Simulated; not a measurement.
## Run report: C2H4Si, geometry relaxation

The run: geometry relaxation of C2H4Si. Method and program: PBE0/def2-SVP, RKS.

Figures and captions count atoms from 1; the log counts them from 0 in places.

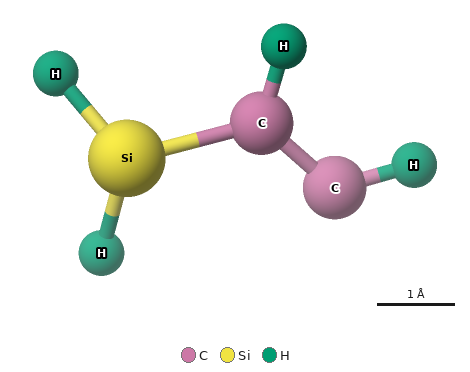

**Figure 1.** The input geometry (ball-and-stick view, seen at a tilt).

**The input**
```yaml
basis:
  gaussian:
    orbitals: def2-SVP
crystal:
  periodic: [false, false, false]
  atoms:
    - {symbol: C, position_ang: [-0.408600, 0.930200, -0.877900]}
    - {symbol: C, position_ang: [-0.357700, 0.348900, 0.326600]}
    - {symbol: Si, position_ang: [0.886400, -0.913500, 0.807600]}
    - {symbol: H, position_ang: [-1.129000, 1.708400, -1.111700]}
    - {symbol: H, position_ang: [-1.056700, 0.689200, 1.089200]}
    - {symbol: H, position_ang: [1.531500, -1.544100, -0.375100]}
    - {symbol: H, position_ang: [0.360000, -1.921200, 1.765400]}
total_charge: 0
hamiltonian:
  xc: {name: PBE0}
relax: {}
```

Hardware: 1 thread of Intel Xeon @ 2.50GHz (Skylake/Cascade Lake), 32 GiB of memory available, shared host.

Command:
```bash
dft run run.yaml --threads 1 --pin off --max-ram 3480MiB --events-out events.jsonl --progress --plain --runs-dir runs
```

**Output**
```
The last accepted step is kept in runs//last_step.txt (removed where the run ends without a failure and the disk answers)
Functional definition: PBE0
  name "PBE0"
  parameter a = 0.25
  parameter kappa = 0.804
  parameter beta = 0.06672455060314922
  exchange = (1 - a)*pbe_x(kappa = kappa, mu = beta*pi^2/3) + a*exact_x
  correlation = pbe_c(beta = beta)
726 factors; integrals over basis functions are off by at most 2.8e-4 eV
mean field evaluation 1: about -9992.1002 eV, gradient 5.0e1 eV
mean field evaluation 2: about -9938.4974 eV, gradient 1.3e2 eV
mean field evaluation 4: about -9992.7785 eV, gradient 4.5e1 eV
mean field evaluation 8: about -10001.2497 eV, gradient 6.7e-1 eV
mean field evaluation 16: about -10001.2501 eV, gradient 9.6e-5 eV
mean field -10001.25012792 eV, -367.5391631104 hartree, gradient 2.0e-5 eV, S^2 0.000000; 0 other end points of the search recorded, 0 dependent functions left out
the calculation of the forces begins
reference -10001.25015032 eV, -367.5391639333 hartree; 15, 15 occupied and 51, 51 virtual orbitals, 726 factors
relax step   1: F+E_penalty+E_count = -10001.25012792 eV  Δ(F+E_penalty+E_count) = +0.000e0 eV  max|allowed force component| = 1.556e0 eV/Å  Δτ_max = 0.0000 Å  (29 SCF iters, accepted)
these checks for a lower state are left out or cut short: starts, cluster_reference, orbital_swaps, neighbouring_geometries, increment
726 factors; integrals over basis functions are off by at most 3.6e-4 eV
mean field -10001.55421514 eV, -367.5503381095 hartree, gradient 2.6e-5 eV, S^2 0.000000; 0 other end points of the search recorded, 0 dependent functions left out
[... from here on the field's lines of each further geometry are left out, up to the last ...]
relax step   2: F+E_penalty+E_count = -10001.55421514 eV  Δ(F+E_penalty+E_count) = -3.041e-1 eV  max|allowed force component| = 1.221e0 eV/Å  Δτ_max = 0.1949 Å  (31 SCF iters, accepted)
relax step   3: F+E_penalty+E_count = -10001.67379705 eV  Δ(F+E_penalty+E_count) = -1.196e-1 eV  max|allowed force component| = 6.411e-1 eV/Å  Δτ_max = 0.1351 Å  (30 SCF iters, accepted)
relax step   4: F+E_penalty+E_count = -10001.78983930 eV  Δ(F+E_penalty+E_count) = -1.160e-1 eV  max|allowed force component| = 1.478e0 eV/Å  Δτ_max = 0.1835 Å  (30 SCF iters, accepted)
relax step   5: F+E_penalty+E_count = -10001.97478964 eV  Δ(F+E_penalty+E_count) = -1.850e-1 eV  max|allowed force component| = 3.512e0 eV/Å  Δτ_max = 0.1955 Å  (30 SCF iters, accepted)
relax step   6: F+E_penalty+E_count = -10002.45762708 eV  Δ(F+E_penalty+E_count) = -4.828e-1 eV  max|allowed force component| = 4.653e0 eV/Å  Δτ_max = 0.1947 Å  (29 SCF iters, accepted)
relax step   7: F+E_penalty+E_count = -10003.35042958 eV  Δ(F+E_penalty+E_count) = -8.928e-1 eV  max|allowed force component| = 4.864e0 eV/Å  Δτ_max = 0.1946 Å  (28 SCF iters, accepted)
relax step   8: F+E_penalty+E_count = -10003.95938216 eV  Δ(F+E_penalty+E_count) = -6.090e-1 eV  max|allowed force component| = 2.446e0 eV/Å  Δτ_max = 0.1948 Å  (30 SCF iters, accepted)
relax step   9: F+E_penalty+E_count = -10004.34895063 eV  Δ(F+E_penalty+E_count) = -3.896e-1 eV  max|allowed force component| = 1.464e0 eV/Å  Δτ_max = 0.1993 Å  (26 SCF iters, accepted)
relax step  10: F+E_penalty+E_count = -10004.46477445 eV  Δ(F+E_penalty+E_count) = -1.158e-1 eV  max|allowed force component| = 2.420e-1 eV/Å  Δτ_max = 0.1104 Å  (26 SCF iters, accepted)
relax step  11: F+E_penalty+E_count = -10004.46728252 eV  Δ(F+E_penalty+E_count) = -2.508e-3 eV  max|allowed force component| = 3.497e-1 eV/Å  Δτ_max = 0.0390 Å  (24 SCF iters, accepted)
relax step  12: F+E_penalty+E_count = -10004.47099700 eV  Δ(F+E_penalty+E_count) = -3.714e-3 eV  max|allowed force component| = 4.068e-2 eV/Å  Δτ_max = 0.0233 Å  (25 SCF iters, accepted)
relax step  13: F+E_penalty+E_count = -10004.47128482 eV  Δ(F+E_penalty+E_count) = -2.878e-4 eV  max|allowed force component| = 2.229e-2 eV/Å  Δτ_max = 0.0060 Å  (19 SCF iters, accepted)
the calculation of the forces begins
reference -10004.47131700 eV, -367.6575396256 hartree; 15, 15 occupied and 51, 51 virtual orbitals, 726 factors
relax step  14: F+E_penalty+E_count = -10004.47129367 eV  Δ(F+E_penalty+E_count) = -8.850e-6 eV  max|allowed force component| = 1.617e-3 eV/Å  Δτ_max = 0.0007 Å  (18 SCF iters, accepted)
726 factors; integrals over basis functions are off by at most 3.4e-4 eV
mean field evaluation 96: about -10004.4713 eV, gradient 1.9e-5 eV
```

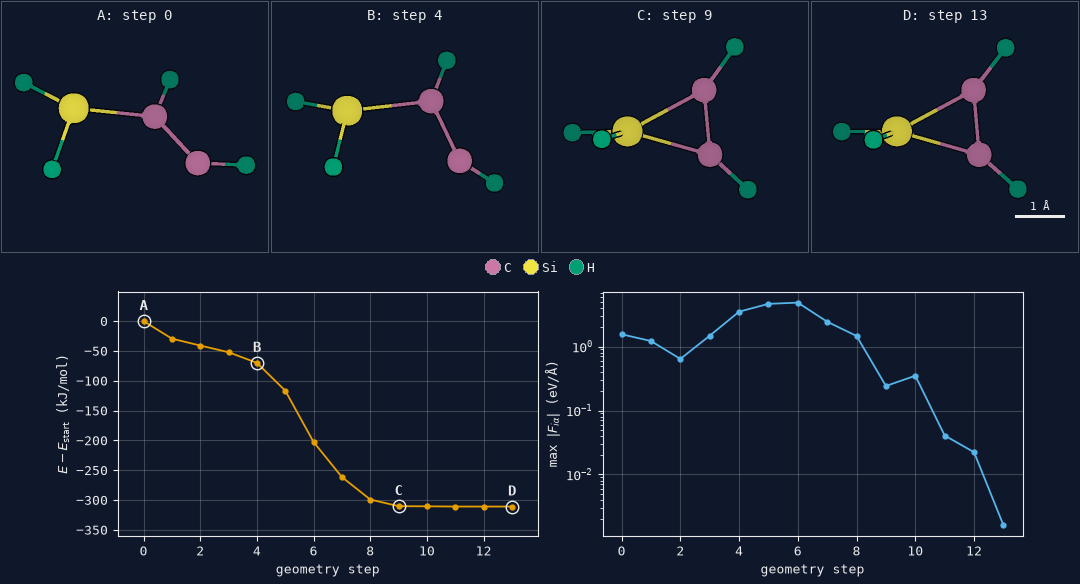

**Figure 2.** Frames of the relaxation (ball-and-stick view, seen at a tilt) above the curves, on which the letters mark them (the first geometry is step 0 here and step 1 in the log).

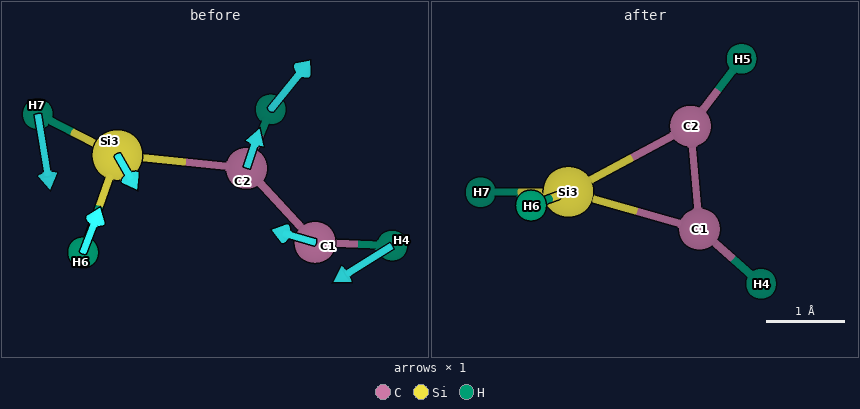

**Figure 3.** Before (left) and after (right) the relaxation, at one scale (ball-and-stick view, seen at a tilt). The teal arrows give the displacements, at true length. Over 13 geometry steps the energy falls by 310.8 kJ/mol. The largest force component goes from 1.6 to 0.0016 eV/Å. The atom that moves furthest after the best rigid fit is H5 (1.08 Å). Largest moves by element: H 1.08 Å, C 0.71 Å, Si 0.62 Å. Distances before and after: C1–Si3 2.814 → 1.822 Å, C2–Si3 1.837 → 1.822 Å, C1–H4 1.086 → 1.093 Å. New bonds form: C1–Si3 (2.81 → 1.82 Å). Among the angles that change: C1–C2–Si3 124.1° → 68.5°, Si3–C2–H5 117.8° → 155.1°, C1–C2–H5 118.0° → 136.4°. (Atoms are counted from 1 in the order of the input.)

```
mean field -10004.47129367 eV, -367.6575387681 hartree, gradient 1.9e-5 eV, S^2 0.000000; 1 other end points of the search recorded, 0 dependent functions left out
the calculation of the forces begins
reference -10004.47131700 eV, -367.6575396256 hartree; 15, 15 occupied and 51, 51 virtual orbitals, 726 factors
Total energy: -10004.47131700 eV, -367.6575396256 hartree
Atom 0 at    -0.586377     0.349044    -0.469622 Å, force     0.000434    -0.000059     0.000537 eV/Å
Atom 1 at    -0.265796     0.709317     0.776049 Å, force     0.000404    -0.001617    -0.000101 eV/Å
Atom 2 at     0.480238    -0.892600     0.331169 Å, force    -0.000643     0.000637    -0.000203 eV/Å
Atom 3 at    -1.179678     0.768175    -1.286960 Å, force    -0.000279     0.000081    -0.000414 eV/Å
Atom 4 at    -0.479171     1.555299     1.435200 Å, force    -0.000062     0.000894     0.000115 eV/Å
Atom 5 at     1.926310    -1.012832    -0.006328 Å, force     0.000000     0.000071     0.000125 eV/Å
Atom 6 at    -0.069625    -2.178503     0.844592 Å, force     0.000146    -0.000007    -0.000058 eV/Å
Dipole moment:    -0.043952     0.068934    -0.008587 e Å
```

**Trajectory as extended XYZ (Å, eV, eV/Å), 14 frames, from step=1 to step=14**
```
7
Properties=species:S:1:pos:R:3:forces:R:3 step=1 energy=-10001.25013
C    -0.4086    0.9302   -0.8779    1.4957  -0.1468   1.5560
C    -0.3577    0.3489    0.3266   -0.2962   0.7825  -1.0741
Si    0.8864   -0.9135    0.8076   -0.5725  -0.0576  -0.6588
H    -1.1290    1.7084   -1.1117   -0.9303  -0.3726  -0.8291
H    -1.0567    0.6892    1.0892    0.0004   0.1544   0.8489
H     1.5315   -1.5441   -0.3751    0.2621  -0.1012  -0.1054
H     0.3600   -1.9212    1.7654    0.0410  -0.2587   0.2625
7
Properties=species:S:1:pos:R:3:forces:R:3 step=2 energy=-10001.55422
C    -0.2792    1.0559   -0.8042   -1.0497   0.5576  -0.8874
C    -0.3601    0.3886    0.3492    0.3603   0.2905   0.4427
Si    0.8299   -0.9491    0.7657   -0.3793   0.3592  -0.2854
H    -1.2287    1.5866   -1.2080    1.2206  -0.8976   0.4287
H    -1.0462    0.7212    1.1408   -0.1134  -0.2074   0.3621
H     1.5510   -1.5553   -0.3941    0.0276   0.0096   0.0197
H     0.3591   -1.9500    1.7746   -0.0661  -0.1119  -0.0804
7
Properties=species:S:1:pos:R:3:forces:R:3 step=3 energy=-10001.67380
C    -0.2782    1.0517   -0.8030   -0.1912  -0.2626  -0.0220
C    -0.2870    0.4825    0.4132   -0.3987   0.1791  -0.1308
Si    0.8157   -0.9446    0.7575   -0.2546   0.5396  -0.2936
H    -1.2342    1.4702   -1.2332    0.6411  -0.4013   0.2846
H    -1.0506    0.7419    1.1749    0.3082  -0.1364   0.2560
H     1.5499   -1.5270   -0.4064   -0.0016   0.0799   0.0289
H     0.3102   -1.9768    1.7211   -0.1032   0.0018  -0.1233
7
Properties=species:S:1:pos:R:3:forces:R:3 step=4 energy=-10001.78984
C    -0.2961    0.9744   -0.8124    0.7952  -1.3059   1.4779
C    -0.2612    0.5357    0.4720   -0.8596   0.8526  -0.6259
Si    0.7959   -0.9262    0.7596   -0.1587   0.2582  -0.4377
H    -1.2324    1.3088   -1.2690   -0.2228   0.1257  -0.0808
H    -0.9647    0.8579    1.2847    0.4664  -0.1893  -0.2248
H     1.5948   -1.4214   -0.4047   -0.0493   0.0964   0.0725
H     0.1896   -2.0312    1.5939    0.0287   0.1623  -0.1812
7
Properties=species:S:1:pos:R:3:forces:R:3 step=5 energy=-10001.97479
C    -0.2874    0.8096   -0.8035    0.9591  -1.4721   3.5115
C    -0.2423    0.6050    0.5639   -0.9850   1.0772  -1.9110
Si    0.7716   -0.8897    0.7548   -0.4118  -0.2198  -0.8811
H    -1.1997    1.1385   -1.2964   -0.3751   0.1677  -0.2573
H    -0.8995    0.9903    1.3921    0.5546  -0.0751  -0.5204
H     1.6087   -1.2857   -0.4277   -0.0052   0.1519   0.2920
H     0.0744   -2.0701    1.4408    0.2633   0.3702  -0.2338
7
Properties=species:S:1:pos:R:3:forces:R:3 step=6 energy=-10002.45763
C    -0.2800    0.6225   -0.7498    0.2395  -1.1437   4.6535
C    -0.2448    0.6773    0.6550   -0.5014   0.4862  -2.5304
Si    0.6696   -0.8765    0.6643   -0.4644   0.0092  -1.8377
H    -1.1527    0.9934   -1.3020   -0.0006   0.0898  -0.2118
H    -0.8429    1.1467    1.4723    0.4211   0.1214  -0.5442
H     1.6697   -1.1672   -0.4322    0.0214   0.0435   0.8286
H     0.0070   -2.0983    1.3165    0.2845   0.3936  -0.3579
7
Properties=species:S:1:pos:R:3:forces:R:3 step=7 energy=-10003.35043
C    -0.3617    0.4614   -0.6773    0.1295  -0.3185   4.8640
C    -0.2250    0.7450    0.6985   -0.4735  -0.8047  -2.2197
Si    0.5654   -0.8788    0.5307   -0.2368   0.6841  -2.4528
H    -1.1623    0.9196   -1.2737    0.1818  -0.1917  -0.3618
H    -0.7645    1.2929    1.4978    0.4523   0.3525  -0.5728
H     1.8127   -1.1229   -0.3212   -0.2209  -0.0353   1.0725
H    -0.0387   -2.1192    1.1693    0.1676   0.3136  -0.3294
7
Properties=species:S:1:pos:R:3:forces:R:3 step=8 energy=-10003.95938
C    -0.4125    0.3640   -0.5740   -1.9787   2.3634   1.0560
C    -0.2226    0.7362    0.7397   -0.7506  -0.1082  -0.8185
Si    0.4716   -0.8372    0.3652    2.2461  -2.4458  -0.0984
H    -1.1346    0.8636   -1.2634    0.5928  -0.6452   0.0493
H    -0.7113    1.3673    1.4965    0.4267   0.4309  -0.4693
H     1.8695   -1.1177   -0.2256   -0.5212   0.1304   0.7475
H    -0.0342   -2.0784    1.0857   -0.0150   0.2745  -0.4665
7
Properties=species:S:1:pos:R:3:forces:R:3 step=9 energy=-10004.34895
C    -0.5069    0.3665   -0.5278   -0.9213   0.9973   0.6998
C    -0.2237    0.7340    0.7488   -0.5451   0.0603  -0.5321
Si    0.4748   -0.8547    0.3412    1.3177  -1.4641  -0.1180
H    -1.2231    0.8001   -1.2528    0.4818  -0.2752   0.0533
H    -0.5739    1.4937    1.4527    0.1616   0.1884  -0.1483
H     1.9288   -1.0874   -0.0401   -0.4203   0.1973   0.1935
H    -0.0501   -2.1543    0.9021   -0.0743   0.2960  -0.1481
7
Properties=species:S:1:pos:R:3:forces:R:3 step=10 energy=-10004.46477
C    -0.5840    0.3635   -0.4740   -0.1067  -0.0859  -0.2420
C    -0.2582    0.7246    0.7674    0.0040   0.0404   0.2385
Si    0.4817   -0.8796    0.3277    0.1016  -0.1228  -0.0170
H    -1.2030    0.7501   -1.2937    0.1059   0.0308   0.1225
H    -0.4784    1.5492    1.4530   -0.0060   0.0153  -0.0889
H     1.9311   -1.0383    0.0136   -0.0238   0.1022  -0.0446
H    -0.0632   -2.1715    0.8302   -0.0749   0.0199   0.0315
7
Properties=species:S:1:pos:R:3:forces:R:3 step=11 energy=-10004.46728
C    -0.5785    0.3528   -0.4762    0.1469  -0.0938   0.3497
C    -0.2621    0.7124    0.7725    0.0363  -0.2035  -0.1859
Si    0.4839   -0.8894    0.3285    0.0229  -0.0103   0.0021
H    -1.1855    0.7747   -1.2691   -0.1570   0.1005  -0.2998
H    -0.4956    1.5492    1.4263   -0.0137   0.1692   0.1433
H     1.9300   -1.0290   -0.0061   -0.0149   0.0387  -0.0021
H    -0.0662   -2.1727    0.8482   -0.0205  -0.0009  -0.0073
7
Properties=species:S:1:pos:R:3:forces:R:3 step=12 energy=-10004.47100
C    -0.5853    0.3475   -0.4694   -0.0083   0.0260   0.0130
C    -0.2644    0.7080    0.7765   -0.0208   0.0153  -0.0209
Si    0.4807   -0.8930    0.3311   -0.0089   0.0153  -0.0010
H    -1.1783    0.7639   -1.2885   -0.0006   0.0071   0.0080
H    -0.4769    1.5527    1.4377   -0.0026   0.0017  -0.0079
H     1.9250   -1.0070   -0.0077    0.0326  -0.0247  -0.0012
H    -0.0748   -2.1742    0.8444    0.0086  -0.0407   0.0100
7
Properties=species:S:1:pos:R:3:forces:R:3 step=13 energy=-10004.47128
C    -0.5862    0.3491   -0.4694   -0.0057  -0.0086  -0.0213
C    -0.2659    0.7091    0.7759    0.0074   0.0066   0.0223
Si    0.4804   -0.8928    0.3311   -0.0034   0.0046  -0.0007
H    -1.1795    0.7680   -1.2868   -0.0013   0.0016  -0.0024
H    -0.4791    1.5550    1.4351   -0.0008   0.0019   0.0014
H     1.9263   -1.0124   -0.0065    0.0028  -0.0020   0.0002
H    -0.0701   -2.1781    0.8447    0.0009  -0.0041   0.0005
7
Properties=species:S:1:pos:R:3:forces:R:3 step=14 energy=-10004.47129
C    -0.5864    0.3490   -0.4696    0.0004  -0.0001   0.0005
C    -0.2658    0.7093    0.7760    0.0004  -0.0016  -0.0001
Si    0.4802   -0.8926    0.3312   -0.0006   0.0006  -0.0002
H    -1.1797    0.7682   -1.2870   -0.0003   0.0001  -0.0004
H    -0.4792    1.5553    1.4352   -0.0001   0.0009   0.0001
H     1.9263   -1.0128   -0.0063    0.0000   0.0001   0.0001
H    -0.0696   -2.1785    0.8446    0.0001   0.0000  -0.0001
```

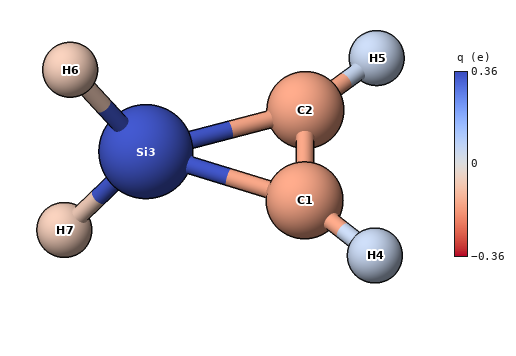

**Figure 4.** Mulliken charges, as the colour of each atom (ball-and-stick view, seen at a tilt; atoms are numbered from 1 in the order of the input). By element: C −0.16, Si +0.34 and H −0.07 to +0.05 e.

**Results in brief**

| quantity | value |
| --- | --- |
| outcome | converged |
| total energy | −367.657540 hartree |
| basis functions | 66 |
| largest force | 0.002 eV/Å |
| SCF solution under orbital rotations | stable |
| dipole moment | 0.39 D |
| wall time | 29 s |
| peak memory | 0.14 GiB |
